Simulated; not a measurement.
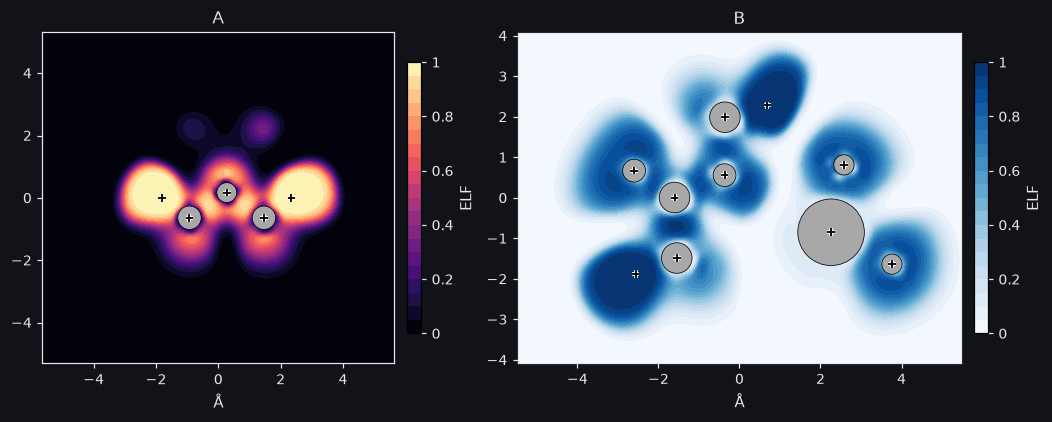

The ELF of 2 systems, each on a plane through atoms (crosses mark nuclei in the plane; grey discs cover the cores).

Level of theory: RKS PBE0-D4/def2-TZVPPD.

System 1: C₃H₉N···C₃H₉Al, the plane of atoms N2, C1 and H6. Geometry: PBE0-D4/def2-TZVP.

```yaml
atoms:
  - { symbol: C, position_ang: [-0.4064, -1.4719, -1.9104] }
  - { symbol: N, position_ang: [0.2497, -0.2363, -2.2652] }
  - { symbol: C, position_ang: [0.8711, 0.3816, -1.1326] }
  - { symbol: C, position_ang: [-0.6456, 0.6702, -2.9434] }
  - { symbol: H, position_ang: [-0.8090, -1.9475, -2.8071] }
  - { symbol: H, position_ang: [0.3096, -2.1566, -1.4512] }
  - { symbol: H, position_ang: [-1.2399, -1.3224, -1.1994] }
  - { symbol: H, position_ang: [1.5647, -0.3099, -0.6505] }
  - { symbol: H, position_ang: [0.1126, 0.7251, -0.3840] }
  - { symbol: H, position_ang: [1.4243, 1.2754, -1.4279] }
  - { symbol: H, position_ang: [-1.0462, 0.1935, -3.8404] }
  - { symbol: H, position_ang: [-0.1050, 1.5689, -3.2483] }
  - { symbol: H, position_ang: [-1.4976, 0.9801, -2.3105] }
  - { symbol: C, position_ang: [1.5195, 1.4517, 2.2089] }
  - { symbol: Al, position_ang: [0.1072, 0.1424, 1.8337] }
  - { symbol: C, position_ang: [-1.7720, 0.7092, 1.7848] }
  - { symbol: C, position_ang: [0.5385, -1.7722, 1.8413] }
  - { symbol: H, position_ang: [1.2715, 2.4549, 1.8503] }
  - { symbol: H, position_ang: [2.4829, 1.1663, 1.7755] }
  - { symbol: H, position_ang: [1.6788, 1.5347, 3.2909] }
  - { symbol: H, position_ang: [-1.8991, 1.7214, 1.3902] }
  - { symbol: H, position_ang: [-2.1867, 0.7140, 2.8006] }
  - { symbol: H, position_ang: [-2.3988, 0.0348, 1.1940] }
  - { symbol: H, position_ang: [0.5116, -2.1509, 2.8705] }
  - { symbol: H, position_ang: [1.5413, -1.9865, 1.4600] }
  - { symbol: H, position_ang: [-0.1771, -2.3700, 1.2701] }
```

System 2: C₃H₆O₂···F₄Ge, the plane of atoms C3, C4 and H10. Geometry: PBE0-D4/def2-TZVP.

```yaml
atoms:
  - { symbol: C, position_ang: [0.7263, 1.7581, -0.8561] }
  - { symbol: O, position_ang: [0.2010, 0.4805, -0.4864] }
  - { symbol: C, position_ang: [-0.1261, -0.3134, -1.5302] }
  - { symbol: C, position_ang: [-0.6681, -1.6324, -1.0820] }
  - { symbol: O, position_ang: [0.0157, 0.0333, -2.6688] }
  - { symbol: H, position_ang: [1.6336, 1.6359, -1.4479] }
  - { symbol: H, position_ang: [-0.0062, 2.3113, -1.4441] }
  - { symbol: H, position_ang: [0.9410, 2.2743, 0.0747] }
  - { symbol: H, position_ang: [0.0715, -2.1522, -0.4709] }
  - { symbol: H, position_ang: [-0.9156, -2.2296, -1.9555] }
  - { symbol: H, position_ang: [-1.5573, -1.4821, -0.4676] }
  - { symbol: F, position_ang: [-1.6177, -0.2263, 1.7682] }
  - { symbol: Ge, position_ang: [-0.0597, -0.1287, 2.4228] }
  - { symbol: F, position_ang: [-0.2014, -0.4605, 4.0798] }
  - { symbol: F, position_ang: [0.9775, -1.2990, 1.7749] }
  - { symbol: F, position_ang: [0.5853, 1.4309, 2.2892] }
```

Which map belongs to which system?

Answer. Panel A is system 1, C₃H₉N···C₃H₉Al: the plane holds C, N and H. C–N (1.44 Å): the ELF peaks at about 0.90 between the atoms (localised, covalent bonding). Panel B is system 2, C₃H₆O₂···F₄Ge: the plane holds C, O, H, Ge and F. Ge13···O2 (2.98 Å): the ELF dips to about 0 between them.

Time and hardware: of two timed runs behind this (PBE0-D4/def2-TZVPPD; inputs of 16 to 26 atoms), the shorter needed 2.3 s of wall time and the longer 3.2 s, on one NVIDIA H100 GPU, with 11 threads of AMD EPYC 7R13. Launch command of the longer: `dft run in.yaml --threads 11 --pin off --events-out ev --progress --plain --max-ram 110592MiB --backend cuda --devices 0, --max-vram 75GiB`. The hosts were shared with other jobs. The program was a development build.
